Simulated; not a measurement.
**Alloy of GeC and SnC (28 of 32 Ge sites exchanged), 64 atoms**

Wanted: the relaxed alloy cell and its gap (PBEsol).

Program: an electronic-structure code, PAW, plane waves. These are calculated values, not measurements.

## 1. The starting cell

64 atoms (28 Sn, 4 Ge, 32 C); a = 9.955 Å, b = 9.955 Å, c = 9.955 Å, α = 90.00°, β = 90.00°, γ = 90.00°. All atoms were shaken off their sites by about 0.02 Å along each axis.

The runs, in order: (2) PBEsol cell relaxation at the single k point (¼, ¼, ¼), on 1 × NVIDIA GB300 Max-Q with 8 threads of Arm Neoverse-V2.

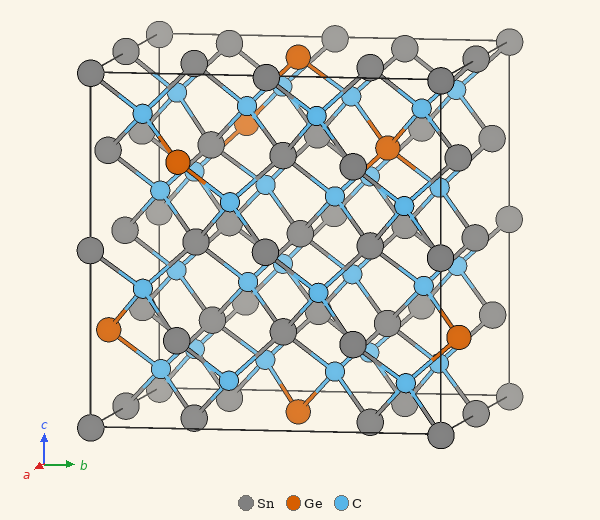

The starting cell, seen slightly off an axis (tin grey, germanium orange, carbon blue). Atoms on faces are repeated.

## 2. PBEsol relaxation of the cell and the positions

The input, in.yaml:

```yaml
crystal:
  lattice:
    - [9.955379, 0.000000, 0.000000]
    - [0.000000, 9.955379, 0.000000]
    - [0.000000, 0.000000, 9.955379]
  atoms:
    - { symbol: Sn, position: [0.003045, 0.001558, 0.996973] }
    - { symbol: Sn, position: [0.001649, 0.000028, 0.496837] }
    - { symbol: Sn, position: [0.999266, 0.502231, 0.995033] }
    - { symbol: Sn, position: [0.001825, 0.500060, 0.502732] }
    - { symbol: Sn, position: [0.497577, 0.002877, 0.003118] }
    - { symbol: Sn, position: [0.502543, 0.001266, 0.499481] }
    - { symbol: Sn, position: [0.501534, 0.501539, 0.500502] }
    - { symbol: Sn, position: [0.248040, 0.249423, 0.003498] }
    - { symbol: Sn, position: [0.247200, 0.249162, 0.498506] }
    - { symbol: Sn, position: [0.252406, 0.751180, 0.000166] }
    - { symbol: Sn, position: [0.249648, 0.751134, 0.501702] }
    - { symbol: Sn, position: [0.752750, 0.247885, 0.002275] }
    - { symbol: Sn, position: [0.750562, 0.252515, 0.498906] }
    - { symbol: Sn, position: [0.748992, 0.749773, 0.001097] }
    - { symbol: Sn, position: [0.748742, 0.749663, 0.498283] }
    - { symbol: Sn, position: [0.251453, 0.001724, 0.254393] }
    - { symbol: Sn, position: [0.248070, 0.999486, 0.751598] }
    - { symbol: Sn, position: [0.247822, 0.503549, 0.253765] }
    - { symbol: Sn, position: [0.249488, 0.501006, 0.751527] }
    - { symbol: Sn, position: [0.750126, 0.001315, 0.752000] }
    - { symbol: Sn, position: [0.747903, 0.501414, 0.250612] }
    - { symbol: Sn, position: [0.747937, 0.500645, 0.747627] }
    - { symbol: Sn, position: [0.999125, 0.246144, 0.247535] }
    - { symbol: Sn, position: [0.001085, 0.750082, 0.247595] }
    - { symbol: Sn, position: [0.999317, 0.750237, 0.748823] }
    - { symbol: Sn, position: [0.501191, 0.250467, 0.251282] }
    - { symbol: Sn, position: [0.503758, 0.247347, 0.745670] }
    - { symbol: Sn, position: [0.500163, 0.750349, 0.252493] }
    - { symbol: Ge, position: [0.501733, 0.495703, 0.998064] }
    - { symbol: Ge, position: [0.751267, 0.003383, 0.246130] }
    - { symbol: Ge, position: [0.997823, 0.249348, 0.750783] }
    - { symbol: Ge, position: [0.498917, 0.750945, 0.746954] }
    - { symbol: C, position: [0.124408, 0.126291, 0.125934] }
    - { symbol: C, position: [0.127572, 0.125774, 0.626763] }
    - { symbol: C, position: [0.122031, 0.623968, 0.126472] }
    - { symbol: C, position: [0.124046, 0.626119, 0.623756] }
    - { symbol: C, position: [0.625044, 0.127801, 0.124111] }
    - { symbol: C, position: [0.625214, 0.125871, 0.627318] }
    - { symbol: C, position: [0.624682, 0.624534, 0.127584] }
    - { symbol: C, position: [0.627058, 0.625041, 0.622138] }
    - { symbol: C, position: [0.375268, 0.376749, 0.128412] }
    - { symbol: C, position: [0.373034, 0.377307, 0.621283] }
    - { symbol: C, position: [0.375329, 0.872577, 0.128991] }
    - { symbol: C, position: [0.375293, 0.874779, 0.624636] }
    - { symbol: C, position: [0.877224, 0.371190, 0.124093] }
    - { symbol: C, position: [0.876107, 0.373943, 0.627448] }
    - { symbol: C, position: [0.872206, 0.875570, 0.127427] }
    - { symbol: C, position: [0.877909, 0.872073, 0.627451] }
    - { symbol: C, position: [0.374630, 0.123129, 0.375285] }
    - { symbol: C, position: [0.372111, 0.123868, 0.876095] }
    - { symbol: C, position: [0.371992, 0.624567, 0.374641] }
    - { symbol: C, position: [0.373894, 0.621980, 0.876246] }
    - { symbol: C, position: [0.873165, 0.124724, 0.377737] }
    - { symbol: C, position: [0.876581, 0.124885, 0.871502] }
    - { symbol: C, position: [0.877789, 0.627045, 0.377553] }
    - { symbol: C, position: [0.876227, 0.621719, 0.875926] }
    - { symbol: C, position: [0.122634, 0.377433, 0.371482] }
    - { symbol: C, position: [0.126918, 0.376698, 0.871778] }
    - { symbol: C, position: [0.125680, 0.875893, 0.376474] }
    - { symbol: C, position: [0.126107, 0.873048, 0.872763] }
    - { symbol: C, position: [0.624078, 0.376482, 0.374959] }
    - { symbol: C, position: [0.623705, 0.373146, 0.870871] }
    - { symbol: C, position: [0.624413, 0.878151, 0.374611] }
    - { symbol: C, position: [0.627949, 0.872979, 0.875030] }
  symmetry: { detect: false }
kpoints:
  mp_grid: { grid: [1, 1, 1], shift: [0.25, 0.25, 0.25] }
hamiltonian:
  xc: pbesol
scf:
  occupations: { method: fermi_dirac, width: 0.01 }
relax:
  f_tol: 0.03
  max_steps: 80
  escape_saddle: false
  adjacent_minimum: "off"
  cell: { fix: [shape] }
output:
  forces: true
  eigenvalues: true
  populations: true
```

On the command line:

```console
$ dft run in.yaml --threads 8 --pin off --max-ram 118750MiB --runs-dir r --events-out ev --progress --plain --backend cuda --devices 0,
```

The log of this run was not kept. Its report gave:

| item | value |
| --- | --- |
| plane waves | 19309 |
| k points | 1 |
| bands | 352 |
| electrons | 576 |
| SCF iterations of the last step | 8 |
| free energy (eV) | -191454.0715 |
| E at zero smearing (eV) | -191454.0715 |
| Fermi energy (eV) | 11.819 |
| largest force (eV/Å) | 0.020 on atom 31 |
| pressure (GPa) | 0.00 |

Wall time 8.1 s (1 × NVIDIA GB300 Max-Q with 8 threads of Arm Neoverse-V2, shared host); peak host memory 1.9 GiB.

Step by step (solves on a freshly chosen basis count as rows, and their energies jump a little):

| accepted step | energy change (eV) | largest force component (eV/Å) | SCF cycles | pressure (GPa) |
| --- | --- | --- | --- | --- |
| 1 | 0.000 | 2.163 | 8 | 1.08 |
| 2 | -2.326 | 0.627 | 6 | -0.93 |
| 3 | -2.695 | 0.063 | 6 | 0.04 |
| 4 | -2.697 | 0.017 | 6 | 0.00 |
| 5 | -2.693 | 0.017 | 8 | 0.00 |

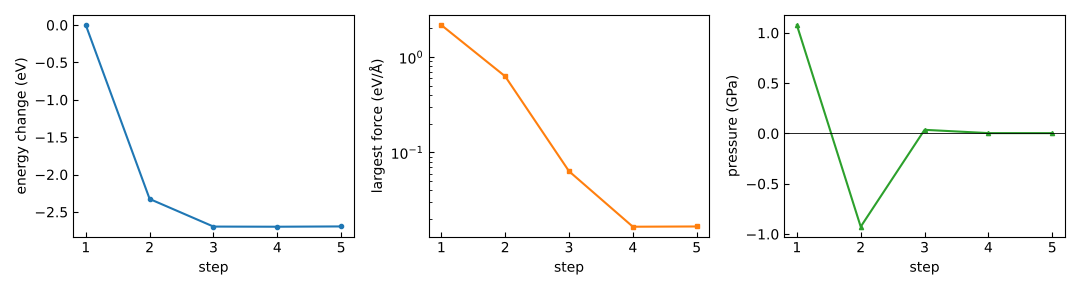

Energy, largest force component and pressure along the relaxation.

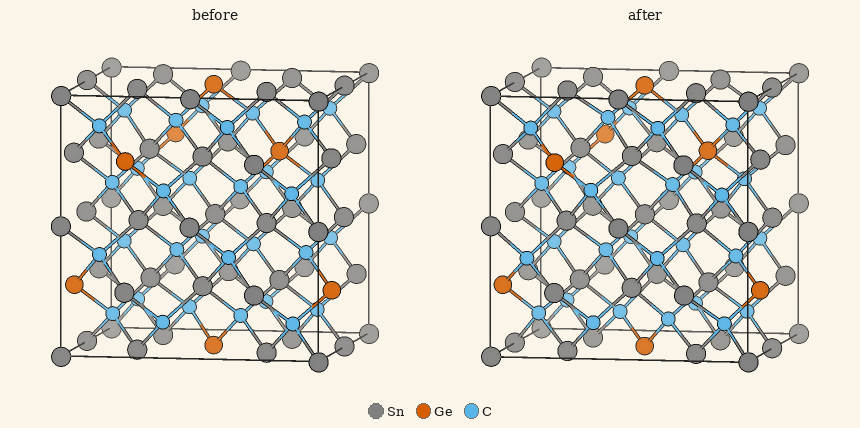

The cell before and after the relaxation.

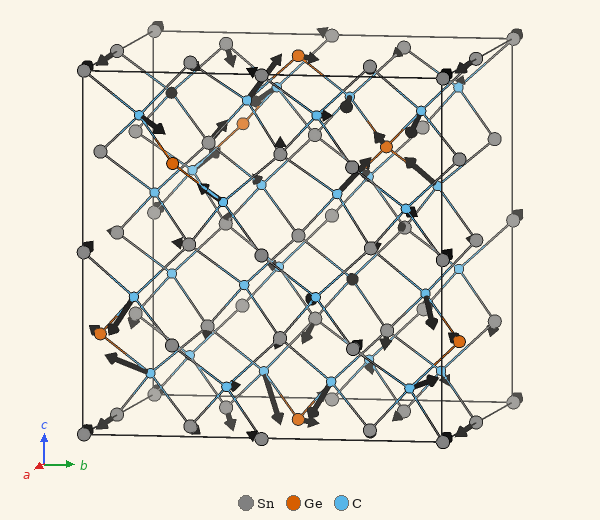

The relaxed cell; black arrows show the larger shifts of the atoms, drawn 10 times longer.

|  | before | after | change |
| --- | --- | --- | --- |
| a (Å) | 9.955 | 9.951 | -0.04 % |
| b (Å) | 9.955 | 9.951 | -0.04 % |
| c (Å) | 9.955 | 9.951 | -0.04 % |
| volume (Å³/atom) | 15.417 | 15.397 | -0.13 % |

Bond lengths by pair after relaxation (within a distance cut, which drops stretched bonds):

| pair | count | mean (Å) | spread (Å) | least | most |
| --- | --- | --- | --- | --- | --- |
| C–Ge | 16 | 2.021 | 0.014 | 2.001 | 2.054 |
| C–Sn | 112 | 2.175 | 0.019 | 2.151 | 2.222 |

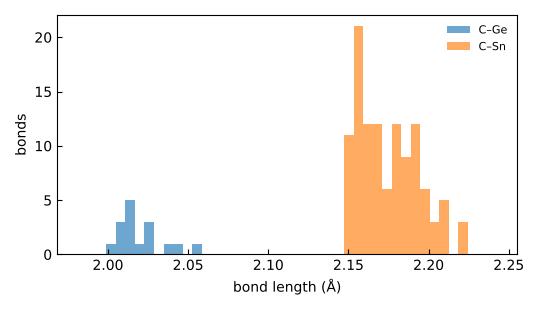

Spread of the bond lengths.

Top filled level 10.802 eV, lowest empty level 12.831 eV: 2.03 eV apart at the single k point (¼, ¼, ¼).

## 3. Outcome

| level | time | top filled to lowest empty (eV) |
| --- | --- | --- |
| PBEsol, relaxation | 8.1 s (GPU) | 2.03 |

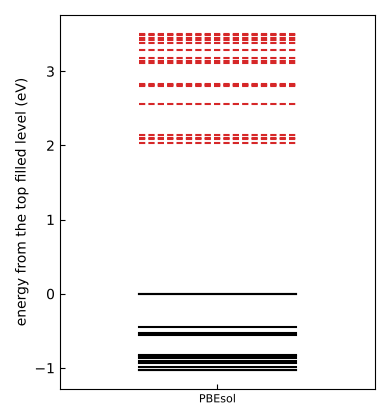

Levels near the gap by PBEsol: filled black, empty red and dashed.

```
     quantity                                                                      value
   relaxation                                           5 recorded steps, 2.69 eV gained
largest shift                                                               0.18 Å (C41)
 relaxed cell  a = 9.951 Å, b = 9.951 Å, c = 9.951 Å, α = 90.00°, β = 90.00°, γ = 90.00°
   mean bonds                                                   C–Ge 2.021, C–Sn 2.175 Å
```

**In words.** Relaxation gains 2.69 eV, with shifts up to 0.18 Å (C41), while the volume changes by -0.1 %. The mean lengths of the listed bonds run from C–Ge 2.02 Å to C–Sn 2.18 Å. No spin–orbit coupling is included; with elements this heavy it would shift the edges. With one k point the spacing samples only the states that fold onto it, so it can exceed the gap over the zone.
